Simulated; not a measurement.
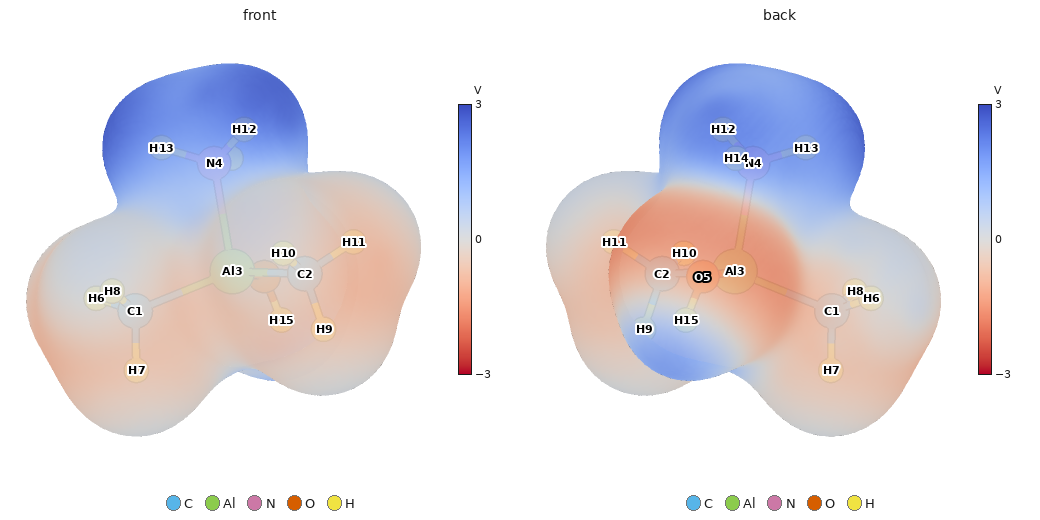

Figure. C₂H₁₀AlNO (SMILES [CH3][Al-]([CH3])([NH3+])[OH]). The molecular electrostatic potential painted on the density surface at 0.002 e/bohr³, seen from the front and from behind; red is negative and blue positive.

Geometry: PBE0-D4/def2-SVP.

Level of theory: isolated molecule in a Gaussian basis; Kohn-Sham density functional theory, functional PBE0.

```xyz
15

C     0.3344    1.2808    0.0316
C    -2.9284    0.6517    0.7286
Al   -1.0306    0.5692    1.2690
N    -0.9250    1.8258    2.8941
O    -0.5501   -0.7509    2.3251
H     1.3329    1.3570    0.4973
H     0.4557    0.6332   -0.8547
H     0.0736    2.2815   -0.3574
H    -3.1496   -0.0598   -0.0866
H    -3.2179    1.6479    0.3487
H    -3.6175    0.3996    1.5540
H    -1.8090    2.2501    3.1728
H    -0.2190    2.5584    2.8310
H    -0.6405    1.1599    3.6178
H    -0.4374   -1.6560    2.0338
```

**Where is the surface potential most negative and most positive?**

The most negative region (about −1.6 V) lies over O5, the most positive (about +2.6 V) over H12 and H13. O5 is a likely acceptor of a hydrogen bond.

**How polar is the molecule by this calculation?**

Its dipole moment is 3.60 D.

Run time: the run behind this (15 atoms in its input) took 6 s of wall time on 2 threads of Arm Neoverse V2. The command was `dft run input.yaml --threads 2 --pin off --max-ram 5220MiB --events-out events.jsonl --progress --plain --runs-dir runs`. The host was shared, and the program was a development build.
